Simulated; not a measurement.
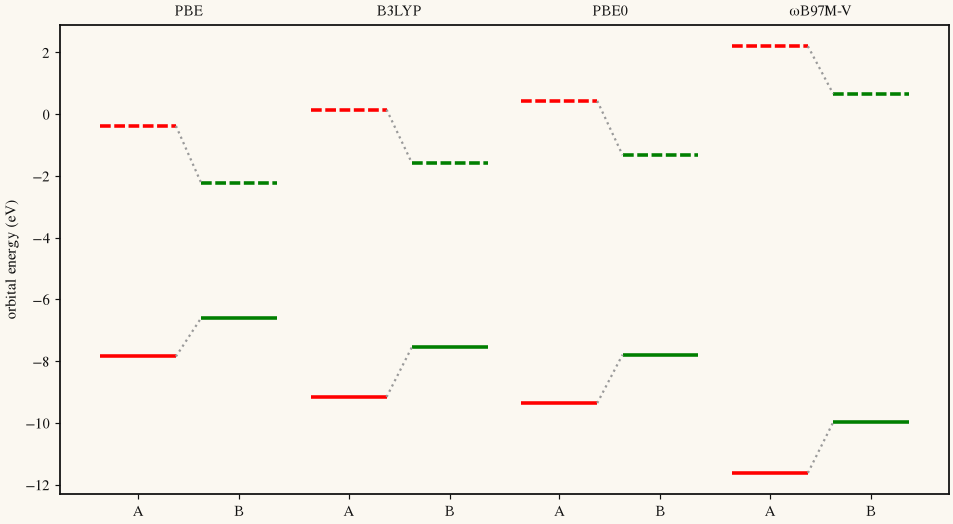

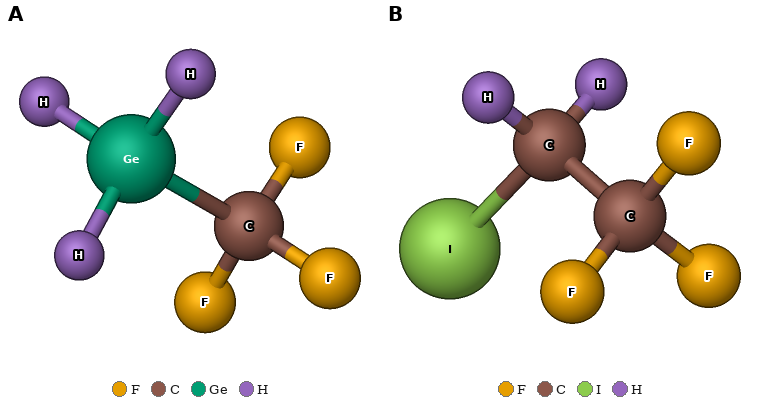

One change: A, CH₃F₃Ge (SMILES F[C](F)(F)[GeH3]), becomes B, C₂H₂F₃I (SMILES FC(F)(F)CI). GeH₃ on C is replaced by CH₂I (bound through C). HOMO (solid) and LUMO (dashed) computed in def2-TZVPP at PBE0-D4/def2-TZVP geometries, both minima by their frequencies, gas phase. Empty levels above zero depend strongly on the basis.

### What does the change do to HOMO and LUMO?

PBE: the HOMO rises by 1.25 eV, the LUMO falls by 1.85 eV, and the separation goes from 7.47 to 4.36 eV. B3LYP: the HOMO rises by 1.61 eV, the LUMO falls by 1.73 eV, and the separation goes from 9.31 to 5.96 eV. PBE0: the HOMO rises by 1.57 eV, the LUMO falls by 1.75 eV, and the separation goes from 9.79 to 6.47 eV. ωB97M-V: the HOMO rises by 1.64 eV, the LUMO falls by 1.54 eV, and the separation goes from 13.82 to 10.64 eV.

### Do the functionals agree on the effect?

They agree on the direction for both levels; the HOMO shift lies between 1.25 and 1.64 eV and the LUMO shift between −1.85 and −1.54 eV, while the separations themselves differ by up to 6.4 eV between functionals.

Known limits of this run: core potentials past krypton; spin-orbit coupling is left out, and with I it can shift these values.
